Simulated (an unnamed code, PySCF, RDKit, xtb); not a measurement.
# Which structure has the formula ZnNH2OF?, part 2 of 2

Given the formula ZnNH2OF and nothing else, which arrangement of the atoms is the most stable in the gas at 298.15 K, and what are its properties?

xtb, the unnamed code and PySCF; isolated molecules. Earlier steps stand in the parts before.

## (11) The ranking

Energies in kcal/mol from c690a; G adds the thermal terms to the CCSD(T)/def2-TZVP energy. The columns left of the relaxed level are at the tight-binding geometries.

```tsv
label	SMILES	spin	GFN2-xTB	HF/STO-3G	r2SCAN-D4/def2-SVP	B3LYP/6-31G*	HF/def2-TZVP	MP2/def2-TZVP	CCSD(T)/def2-TZVP	G	share at equilibrium	T1
c690a	[NH2][O][Zn][F] ‡	singlet	0.0	0.0	0.0	0.0	0.0	0.0	0.0	0.0	100.0 %	0.017
c394	O[NH][Zn][F]	singlet	-0.5	2.5	-5.2	11.4	8.4	6.7	7.5	6.1	< 0.1 %	0.017
c269a	N[O][Zn][F]	singlet	-1.4	12.7	-0.8	10.4	7.1	8.1	8.7	8.1	< 0.1 %	0.018
```

‡ marks the bonded skeleton alone, with all bonds drawn single: no Lewis structure was assigned that passes a check against the bond lengths.

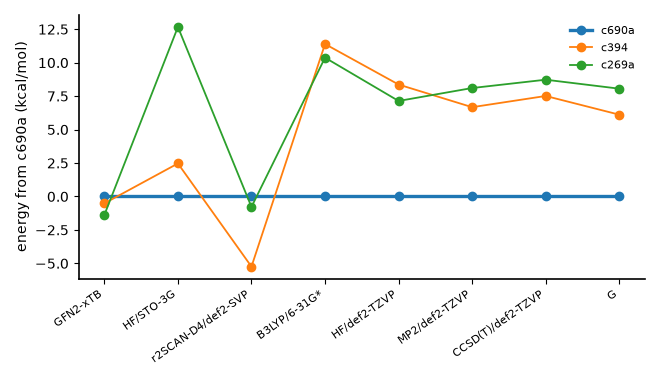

The finalists at each level, measured from c690a.

Lowest found: c690a, `[NH2][O][Zn][F]` ‡, a singlet of point group Cs. Bond lengths: N2–O3 1.476 Å, F1–Zn4 1.716 Å, O3–Zn4 1.782 Å, N2–H5 1.022 Å, N2–H6 1.022 Å. Angles: N2–O3–Zn4 88.1°, F1–Zn4–O3 178.1°, O3–N2–H5 104.7°, O3–N2–H6 104.7°, H5–N2–H6 105.6°.

```xyz
6

F    -0.1675    1.9474   -1.6993
N     2.5621   -0.5213   -2.2861
O     1.3069   -1.2149   -1.9362
Zn    0.5301    0.3834   -1.8084
H     3.2439   -0.8598   -1.6040
H     2.8425   -0.9288   -3.1805
```

‡ marks the bonded skeleton alone, with all bonds drawn single: no Lewis structure was assigned that passes a check against the bond lengths.

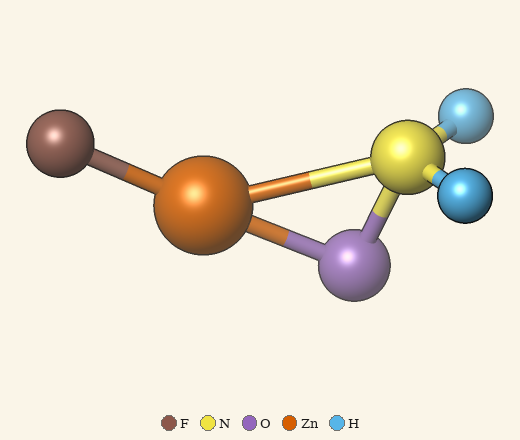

The lowest structure found, seen from a chosen angle (fluorine brown, nitrogen yellow, oxygen purple, zinc orange, hydrogen blue).

## (12) Density, orbitals and dipole (PBE0/def2-TZVPD)

input.yaml reads:

```yaml
crystal:
  periodic: [false, false, false]
  atoms:
    - {symbol: F, position_ang: [-0.167452, 1.947422, -1.699350]}
    - {symbol: N, position_ang: [2.562073, -0.521253, -2.286139]}
    - {symbol: O, position_ang: [1.306897, -1.214914, -1.936187]}
    - {symbol: Zn, position_ang: [0.530093, 0.383423, -1.808434]}
    - {symbol: H, position_ang: [3.243864, -0.859782, -1.604045]}
    - {symbol: H, position_ang: [2.842502, -0.928850, -3.180520]}
basis:
  gaussian:
    orbitals: def2-TZVPD
hamiltonian:
  xc: pbe0
output: {forces: true, orbitals: {seedname: orbitals}}
```

Launch:

```bash
dft run input.yaml --threads 1 --pin off --max-ram 2610MiB --events-out events.jsonl --progress --plain --runs-dir runs
```

Standard output, shortened:

```text
Warning: RAYON_NUM_THREADS=1 ignored (pool sized by the plan → 1); use --threads N
Functional definition: PBE0
  name "PBE0"
[...]
1199 factors; their error is unknown
[...]
mean field -54695.28983563 eV, -2010.0148276603 hartree, gradient 1.6e-5 eV, S^2 0.000000; 0 other end points of the search recorded, 0 dependent functions left out
[...]
reference -54695.28987736 eV, -2010.0148291938 hartree; 28, 28 occupied and 158, 158 virtual orbitals, 1199 factors
Total energy: -54695.28987736 eV, -2010.0148291938 hartree
Atom 0 at    -0.167452     1.947422    -1.699350 Å, force    -0.351295     0.621559     0.062209 eV/Å
Atom 1 at     2.562073    -0.521253    -2.286139 Å, force    -0.180032    -0.618411     0.072932 eV/Å
Atom 2 at     1.306897    -1.214914    -1.936187 Å, force     0.609403    -0.020565    -0.154255 eV/Å
Atom 3 at     0.530093     0.383423    -1.808434 Å, force     0.127909    -0.224813    -0.022715 eV/Å
Atom 4 at     3.243864    -0.859782    -1.604045 Å, force    -0.139824     0.114776    -0.123763 eV/Å
Atom 5 at     2.842502    -0.928850    -3.180520 Å, force    -0.066161     0.127455     0.165591 eV/Å
Dipole moment:     0.412072    -0.362421    -0.089037 e Å
```

Wall time 9.6 s (1 thread of Arm Neoverse V1, shared host).

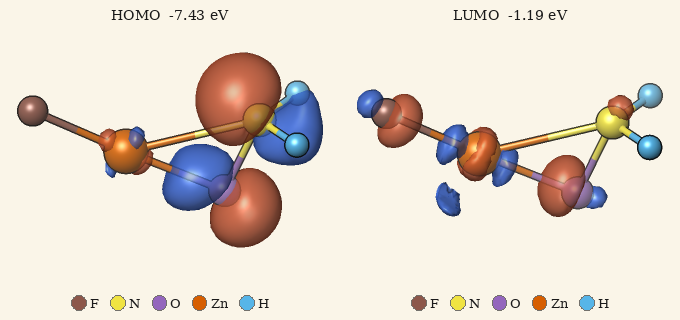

Frontier orbitals of this run, surfaces at ±0.2 Å^-3/2.

## (13) Frequencies after a tight-binding relaxation (GFN2-xTB)

start.xyz reads:

```xyz
6
c690a
F     -0.167452     1.947422    -1.699350
N      2.562073    -0.521253    -2.286139
O      1.306897    -1.214914    -1.936187
Zn     0.530093     0.383423    -1.808434
H      3.243864    -0.859782    -1.604045
H      2.842502    -0.928850    -3.180520
```

Launch:

```bash
xtb start.xyz --gfn 2 --ohess tight
```

Standard output, shortened:

```text
* xtb version 6.7.1
[...]
          :  # basis functions                  18          :
[...]
          :  # electrons                        22          :
[...]
          :  Hamiltonian                  GFN2-xTB          :
[...]
          :  net charge                          0          :
          :  unpaired electrons                  0          :
[...]
   *** convergence criteria satisfied after 12 iterations ***
[...]
   *** GEOMETRY OPTIMIZATION CONVERGED AFTER 20 ITERATIONS ***
[...]
   *** convergence criteria satisfied after 3 iterations ***
[...]
         ::                     SUMMARY                     ::
         :::::::::::::::::::::::::::::::::::::::::::::::::::::
         :: total energy             -13.245263156505 Eh    ::
         :: gradient norm              0.000071982115 Eh/a0 ::
         :: HOMO-LUMO gap              1.743100590261 eV    ::
         ::.................................................::
         :: SCC energy               -13.289125237158 Eh    ::
         :: -> isotropic ES            0.091771997373 Eh    ::
         :: -> anisotropic ES         -0.000401041898 Eh    ::
         :: -> anisotropic XC          0.002482970930 Eh    ::
         :: -> dispersion             -0.002255728982 Eh    ::
         :: repulsion energy           0.043862080653 Eh    ::
         :: add. restraining           0.000000000000 Eh    ::
         :: total charge              -0.000000000000 e     ::
         :::::::::::::::::::::::::::::::::::::::::::::::::::::
[...]
        11        2.0000           -0.4070654             -11.0768 (HOMO)
        12                         -0.3430079              -9.3337 (LUMO)
[...]
     #   Z          covCN         q      C6AA      α(0)
     1   9          0.673    -0.338    12.777     4.220
     2   7          2.777    -0.082    22.834     7.097
     3   8          1.639    -0.284    18.746     5.844
     4  30          1.532     0.326   121.217    21.507
     5   1          0.860     0.189     1.164     1.690
     6   1          0.860     0.189     1.164     1.690
[...]
          | TOTAL ENERGY              -13.245263156491 Eh   |
          | TOTAL ENTHALPY            -13.209207572632 Eh   |
          | TOTAL FREE ENERGY         -13.246317575363 Eh   |
          | GRADIENT NORM               0.000071094959 Eh/α |
[...]
```

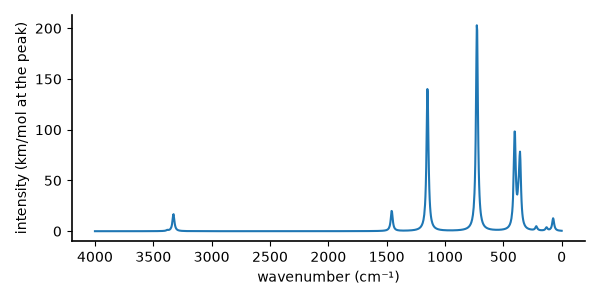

Harmonic infrared spectrum, unscaled, lines broadened by 10 cm⁻¹.

## (14) Electronic excitations (TD-CAM-B3LYP/def2-SVPD)

An in-house driver calls PySCF's response routines at TD-CAM-B3LYP/def2-SVPD; it has no typed input.

Standard output:

```text
coarse grid: 27984 points
cycle   1  E = -2009.8624655810  dE = -1.273e-01  |g| = 1.004e+00  |ddm| = 2.970e+00
cycle   2  E = -2009.6084061283  dE =  2.541e-01  |g| = 1.616e+00  |ddm| = 2.430e+00
cycle   3  E = -2010.0381557357  dE = -4.297e-01  |g| = 9.743e-02  |ddm| = 1.440e+00
cycle   4  E = -2010.0391614258  dE = -1.006e-03  |g| = 6.811e-02  |ddm| = 1.138e-01
cycle   5  E = -2010.0399026987  dE = -7.413e-04  |g| = 1.118e-02  |ddm| = 5.860e-02
cycle   6  E = -2010.0399275724  dE = -2.487e-05  |g| = 6.552e-03  |ddm| = 2.257e-02
cycle   7  E = -2010.0399351558  dE = -7.583e-06  |g| = 1.090e-03  |ddm| = 6.646e-03
final grid: 57592 points
cycle   8  E = -2010.0399518157  dE = -4.358e-07  |g| = 1.179e-03  |ddm| = 3.429e-03
cycle   9  E = -2010.0399516289  dE =  1.868e-07  |g| = 1.720e-03  |ddm| = 2.433e-03
cycle  10  E = -2010.0399520932  dE = -4.643e-07  |g| = 1.317e-04  |ddm| = 1.139e-03
cycle  11  E = -2010.0399520994  dE = -6.175e-09  |g| = 9.948e-05  |ddm| = 3.048e-04
cycle  12  E = -2010.0399521030  dE = -3.633e-09  |g| = 1.704e-05  |ddm| = 2.533e-04
cycle  13  E = -2010.0399521031  dE = -1.332e-10  |g| = 7.878e-06  |ddm| = 6.057e-05
converged SCF energy = -2010.0399521031

Static polarisability (au): isotropic 33.618, principal 27.743 30.542 42.570

Singlet excitations
state   eV       nm        f      main configurations
  1   5.1622    240.2   0.00648   H->L 0.93
  2   5.6486    219.5   0.01034   H-1->L 0.95
  3   6.3039    196.7   0.03123   H->L+2 0.85, H->L+4 0.09
  4   6.5697    188.7   0.00496   H->L+1 0.97
  5   7.1674    173.0   0.00337   H-1->L+2 0.87
  6   7.3384    169.0   0.01494   H->L+3 0.49, H->L+4 0.12, H->L+6 0.12
  7   7.4932    165.5   0.00585   H-2->L 0.56, H-1->L+1 0.35
  8   7.6145    162.8   0.06628   H-1->L+1 0.48, H-2->L 0.30, H->L+3 0.11

Triplet excitations (Tamm-Dancoff, eV): 4.5668 5.2444 5.7440
```

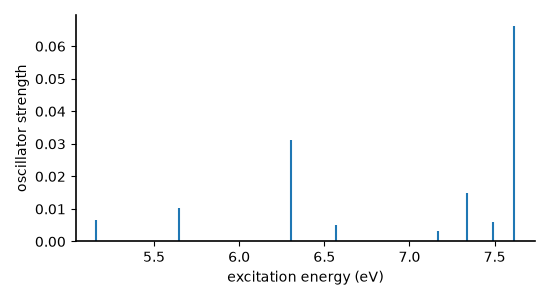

Vertical excitations as sticks.

The roots found:

```tsv
excited state	energy (eV)	strength
1	5.162	0.0065
2	5.649	0.0103
3	6.304	0.0312
4	6.570	0.0050
5	7.167	0.0034
6	7.338	0.0149
7	7.493	0.0059
8	7.614	0.0663
```

## (15) NMR shieldings (GIAO PBE0/pcSseg-1)

An in-house driver calls PySCF's response routines at GIAO PBE0/pcSseg-1; it has no typed input.

Standard output:

```text
coarse grid: 27984 points
cycle   1  E = -2009.4704090556  dE = -8.829e-02  |g| = 1.340e+00  |ddm| = 2.490e+00
cycle   2  E = -2008.8555529387  dE =  6.149e-01  |g| = 2.609e+00  |ddm| = 2.130e+00
cycle   3  E = -2009.6898284632  dE = -8.343e-01  |g| = 1.240e-01  |ddm| = 1.490e+00
cycle   4  E = -2009.6893314599  dE =  4.970e-04  |g| = 1.376e-01  |ddm| = 1.316e-01
cycle   5  E = -2009.6925491306  dE = -3.218e-03  |g| = 1.896e-02  |ddm| = 7.672e-02
cycle   6  E = -2009.6925928280  dE = -4.370e-05  |g| = 7.977e-03  |ddm| = 1.217e-02
cycle   7  E = -2009.6926005418  dE = -7.714e-06  |g| = 1.001e-03  |ddm| = 3.915e-03
final grid: 57592 points
cycle   8  E = -2009.6926489849  dE =  2.258e-08  |g| = 1.236e-03  |ddm| = 1.353e-03
cycle   9  E = -2009.6926486615  dE =  3.234e-07  |g| = 1.931e-03  |ddm| = 1.581e-03
cycle  10  E = -2009.6926492167  dE = -5.552e-07  |g| = 1.128e-04  |ddm| = 9.671e-04
cycle  11  E = -2009.6926492178  dE = -1.173e-09  |g| = 4.909e-05  |ddm| = 5.237e-05
cycle  12  E = -2009.6926492181  dE = -2.619e-10  |g| = 5.041e-06  |ddm| = 2.198e-05
converged SCF energy = -2009.6926492181

GIAO shielding tensors (ppm)
atom      isotropic    diamagn.    paramagn.     s11        s22        s33       span
  0 F      466.383     467.724      -1.342    427.336    479.455    492.357     65.021
  1 N      146.323     310.541    -164.218     84.603    104.738    249.627    165.024
  2 O      223.693     387.455    -163.762    114.609    187.639    368.830    254.221
  3 Zn    1662.902    2521.059    -858.157   1255.805   1347.203   2385.698   1129.893
  4 H       26.954      28.581      -1.628     21.334     24.816     34.711     13.377
  5 H       26.954      28.527      -1.574     21.334     24.816     34.710     13.377
```

Isotropic shieldings (absolute, not shifts):

```tsv
atoms	shielding (ppm)
F1	466.4
N2	146.3
O3	223.7
Zn4	1662.9
H5	26.95
H6	26.95
```

## (16) The cation at the same geometry (PBE0/def2-TZVPD)

input.yaml, as its differences from that of step 12:

```diff
@@ -12,4 +12,7 @@
     orbitals: def2-TZVPD
+total_charge: 1
+magnetization:
+  spin_polarized: true
+  initial_magnetization: 1
 hamiltonian:
-  xc: pbe0
-output: {forces: true, orbitals: {seedname: orbitals}}
+  xc: {name: PBE0}
```

Launch:

```bash
dft run input.yaml --threads 1 --pin off --max-ram 2610MiB --events-out events.jsonl --progress --plain --runs-dir runs
```

Standard output:

```text
Warning: RAYON_NUM_THREADS=1 ignored (pool sized by the plan → 1); use --threads N
[... 2 set-up lines as earlier in the session ...]
  parameter a = 0.25
  parameter kappa = 0.804
  parameter beta = 0.06672455060314922
  exchange = (1 - a)*pbe_x(kappa = kappa, mu = beta*pi^2/3) + a*exact_x
  correlation = pbe_c(beta = beta)
1199 factors; their error is unknown
mean field evaluation 1: about -54660.6626 eV, gradient 9.3e1 eV
mean field evaluation 2: about -54560.4264 eV, gradient 2.1e2 eV
mean field evaluation 4: about -54670.5482 eV, gradient 5.8e1 eV
mean field evaluation 8: about -54685.2385 eV, gradient 1.5e0 eV
mean field evaluation 16: about -54685.3550 eV, gradient 5.0e-3 eV
mean field evaluation 32: about -54685.1485 eV, gradient 1.2e0 eV
mean field -54685.35502645 eV, -2009.6497301570 hartree, gradient 2.6e-5 eV, S^2 0.759193; 2 other end points of the search recorded, 0 dependent functions left out
reference -54685.35507108 eV, -2009.6497317970 hartree; 28, 27 occupied and 158, 159 virtual orbitals, 1199 factors
Total energy: -54685.35507108 eV, -2009.6497317970 hartree
```

It took 21 s on 1 thread of Arm Neoverse V1, shared host.

Difference from the parent: 9.93 eV.

## (17) The anion at the same geometry (PBE0/def2-TZVPD)

input.yaml, as its differences from that of step 16:

```diff
@@ -4,3 +4,3 @@
     - {symbol: F, position_ang: [-0.167452, 1.947422, -1.699350]}
-    - {symbol: N, position_ang: [2.562073, -0.521253, -2.286139]}
+    - {symbol: "N", position_ang: [2.562073, -0.521253, -2.286139]}
     - {symbol: O, position_ang: [1.306897, -1.214914, -1.936187]}
@@ -12,3 +12,3 @@
     orbitals: def2-TZVPD
-total_charge: 1
+total_charge: -1
 magnetization:
@@ -18 +18,3 @@
   xc: {name: PBE0}
+scf:
+  lower_state_search: "off"
```

Launch:

```bash
dft run input.yaml --threads 1 --pin off --max-ram 2610MiB --events-out events.jsonl --progress --plain --runs-dir runs
```

Standard output, shortened:

```text
Warning: RAYON_NUM_THREADS=1 ignored (pool sized by the plan → 1); use --threads N
[... 2 set-up lines as earlier in the session ...]
[...]
1199 factors; their error is unknown
[...]
mean field -54694.92712180 eV, -2010.0014981731 hartree, gradient 1.9e-6 eV, S^2 0.751019; 0 other end points of the search recorded, 0 dependent functions left out
reference -54694.92717075 eV, -2010.0014999721 hartree; 29, 28 occupied and 157, 158 virtual orbitals, 1199 factors
Total energy: -54694.92717075 eV, -2010.0014999721 hartree
Checks for a lower state left out: stability, starts, cluster_reference, orbital_swaps, neighbouring_geometries, increment
```

Run time: 13 s. Hardware: 1 thread of Arm Neoverse V1, shared host.

Parent less the species with the added electron: -0.36 eV. The extra electron isn't bound at this geometry, so the number measures the basis, not the molecule.

## (18) The triplet at the same geometry (PBE0/def2-TZVPD)

input.yaml reads:

```yaml
crystal:
  periodic: [false, false, false]
  atoms:
    - {symbol: F, position_ang: [-0.167452, 1.947422, -1.699350]}
    - {symbol: N, position_ang: [2.562073, -0.521253, -2.286139]}
    - {symbol: O, position_ang: [1.306897, -1.214914, -1.936187]}
    - {symbol: Zn, position_ang: [0.530093, 0.383423, -1.808434]}
    - {symbol: H, position_ang: [3.243864, -0.859782, -1.604045]}
    - {symbol: H, position_ang: [2.842502, -0.928850, -3.180520]}
basis:
  gaussian:
    orbitals: def2-TZVPD
total_charge: 0
magnetization:
  spin_polarized: true
  initial_magnetization: 2
hamiltonian:
  xc: {name: PBE0}
```

Launch:

```bash
dft run input.yaml --threads 1 --pin off --max-ram 2610MiB --events-out events.jsonl --progress --plain --runs-dir runs
```

Standard output, shortened:

```text
Warning: RAYON_NUM_THREADS=1 ignored (pool sized by the plan → 1); use --threads N
[... 7 set-up lines as earlier in the session ...]
1199 factors; their error is unknown
mean field evaluation 1: about -54676.2529 eV, gradient 6.7e1 eV
mean field evaluation 2: about -54617.9240 eV, gradient 1.5e2 eV
mean field evaluation 4: about -54688.2019 eV, gradient 2.6e1 eV
mean field evaluation 8: about -54690.6054 eV, gradient 4.9e-1 eV
mean field evaluation 16: about -54690.7169 eV, gradient 3.2e-3 eV
mean field evaluation 32: about -54690.6704 eV, gradient 3.4e0 eV
mean field -54690.71693173 eV, -2009.8467765416 hartree, gradient 3.2e-5 eV, S^2 2.007810; 4 other end points of the search recorded, 0 dependent functions left out
reference -54690.71697151 eV, -2009.8467780036 hartree; 29, 27 occupied and 157, 159 virtual orbitals, 1199 factors
Total energy: -54690.71697151 eV, -2009.8467780036 hartree
```

Wall time 42 s (1 thread of Arm Neoverse V1, shared host); peak memory 0.78 GiB.

It lies 4.57 eV above the singlet.

## (19) Stability of the closed-shell solution (PBE0/def2-SVP)

calc.py reads:

```python
from pyscf import gto, dft

molecule = gto.M(
    atom='''
F     -0.167452     1.947422    -1.699350
N      2.562073    -0.521253    -2.286139
O      1.306897    -1.214914    -1.936187
Zn     0.530093     0.383423    -1.808434
H      3.243864    -0.859782    -1.604045
H      2.842502    -0.928850    -3.180520
''',
    verbose=3,
    charge=0,
    max_memory=1860,
    basis='def2-svp',
)

mf = dft.RKS(molecule)
mf.xc = 'pbe0'
mf = mf.density_fit(auxbasis='def2-universal-jkfit')
mf.grids.level = 3
mf.max_cycle = 100
mf.kernel()
if not mf.converged:
    mf = mf.newton().run(mf.mo_coeff, mf.mo_occ)

etot = mf.e_tot
print('E = %.10f Eh' % etot)
mo_i, mo_e, stable_i, stable_e = mf.stability(internal=True, external=True, return_status=True)
print('stable: internal', stable_i, 'external', stable_e)
```

Launch:

```bash
OMP_NUM_THREADS=1 python calc.py
```

Standard output:

```text
converged SCF energy = -2009.46452991362
E = -2009.4645299136 Eh
<class 'pyscf.df.df_jk.DFRKS'> wavefunction is stable in the internal stability analysis
<class 'pyscf.df.df_jk.DFRKS'> wavefunction is stable in the real -> complex stability analysis
<class 'pyscf.df.df_jk.DFRKS'> wavefunction is stable in the RHF/RKS -> UHF/UKS stability analysis
stable: internal True external True
```

## (20) Outcome

The summary covers parts 1 to 2.

```
                                               quantity                                                                   value
                                 lowest structure found                                          [NH2][O][Zn][F] ‡, singlet, Cs
                                          next finalist                         O[NH][Zn][F], singlet, 6.1 kcal/mol higher in G
              share at equilibrium, among the finalists                                                                 100.0 %
                                                 funnel  15 starts, 9 minima at GFN2-xTB, 9 screening runs, 6 relaxed, 3 ranked
harmonic wavenumbers, lowest and highest (B3LYP/6-31G*)                                                       130 and 3505 cm⁻¹
                    rotational constants, same geometry                                             0.7491, 0.102, 0.09104 cm⁻¹
                        dipole moment (PBE0/def2-TZVPD)                                                                  2.67 D
                          HOMO energy (PBE0/def2-TZVPD)                                                                -7.43 eV
                          LUMO energy (PBE0/def2-TZVPD)                                                                -1.19 eV
                        HOMO–LUMO gap (PBE0/def2-TZVPD)                                                                 6.24 eV
             lowest excitation (TD-CAM-B3LYP/def2-SVPD)                                                     5.16 eV (f = 0.006)
           strongest of the states computed, same level                                                     7.61 eV (f = 0.066)
    lowest triplet excitation, same level, Tamm-Dancoff                                                                 4.57 eV
                             vertical ionisation energy                                                                 9.93 eV
                             vertical electron affinity                      -0.36 eV (unbound: the value depends on the basis)
                          vertical triplet less singlet                                                                +4.57 eV
```

In words: `[NH2][O][Zn][F]` ‡ comes out lowest. Among the finalists first place is clear (6.1 kcal/mol); structures outside the list aren't covered. GFN2-xTB, HF/STO-3G, B3LYP/6-31G*, HF/def2-TZVP and MP2/def2-TZVP already put its bonding pattern lowest among the structures in one piece; r2SCAN-D4/def2-SVP favours the singlet O[NH][Zn][F]. The search is not exhaustive (a finite list of starts, one conformer a finalist), so a lower isomer can't be ruled out. Patterns outside the rules of the enumeration were met only by chance. The lowest isomer need not be the one that is made and kept in a bottle, which depends on barriers.

‡ marks the bonded skeleton alone, with all bonds drawn single: no Lewis structure was assigned that passes a check against the bond lengths.
